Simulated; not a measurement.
This input was run:

```
crystal:
  lattice:
    - [2.9263406813, -5.0297737809, 0.0]
    - [2.9263406813, 5.0297737809, 0.0]
    - [0.0, 0.0, 6.8122349302]
  atoms:
    - { symbol: Rb, position: [0.8326891498, 0.1673108502, 0.9375003079] }
    - { symbol: Rb, position: [0.1673108502, 0.8326891498, 0.4375003079] }
    - { symbol: Br, position: [0.1672891129, 0.8327108871, 0.9374996921] }
    - { symbol: Br, position: [0.8327108871, 0.1672891129, 0.4374996921] }
kpoints:
  mp_grid: { grid: [6, 6, 4] }
  band_path:
    path:
      - [0.0, 0.0, 0.0]
      - [-0.5, 0.5, 0.0]
      - [-0.3346238681, 0.6653761319, 0.0]
      - [0.3346238681, 0.3346238681, 0.0]
      - [0.0, 0.0, 0.5]
      - [0.3346238681, 0.3346238681, 0.5]
      - [-0.3346238681, 0.6653761319, 0.5]
      - [-0.5, 0.5, 0.5]
      - [0.0, 0.5, 0.0]
    npoints: 1
hamiltonian:
  xc: r2scan
  dispersion: rvv10
scf:
  occupations: { method: fermi_dirac, width: 0.03 }
  n_extra_bands: 5
output:
  forces: true
  stress: true
  eigenvalues: true
```

Command:
```bash
dft run input.yaml --threads 2 --pin off --max-ram 20275MiB --backend cpu --events-out ev --progress --plain --runs-dir out
```

What does the calculation give for the electronic structure?

There is a gap; over the k points computed it is 4.51 eV (direct among those points). The upper group of valence states starts about 0.8 eV under the valence-band top (which lies at −2.3 eV on this axis), with a gap beneath it; it holds about 12 electrons a cell. Within the window shown, the tallest peak of the filled states lies 8.9 eV under the valence-band top, at about 35 states per eV and cell.

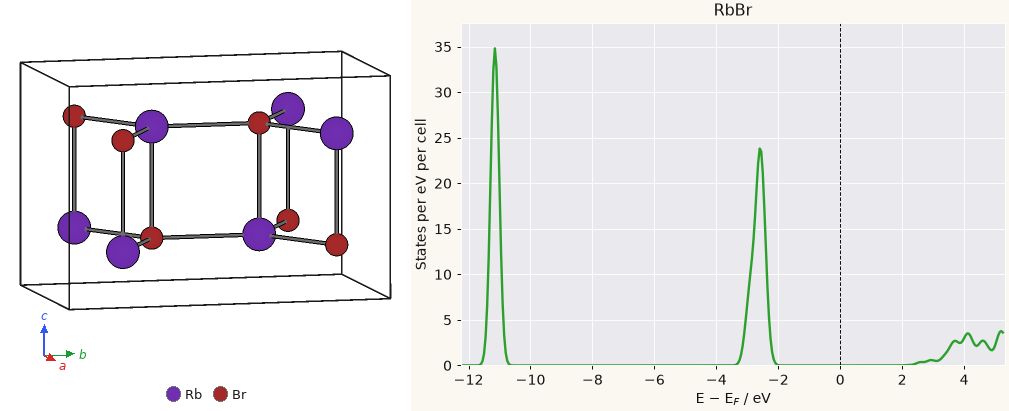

Density of states, beside the structure. Energies are counted from the Fermi level. The curve is built from the levels of the k mesh with Gaussians 0.3 eV wide, which also blur the band edges.

The r2SCAN+rVV10 single point behind this (4 atoms in its input) took 15 s of wall time on 2 threads of AMD EPYC 7R13 (Zen 3). The host was shared, and the program was a development build.
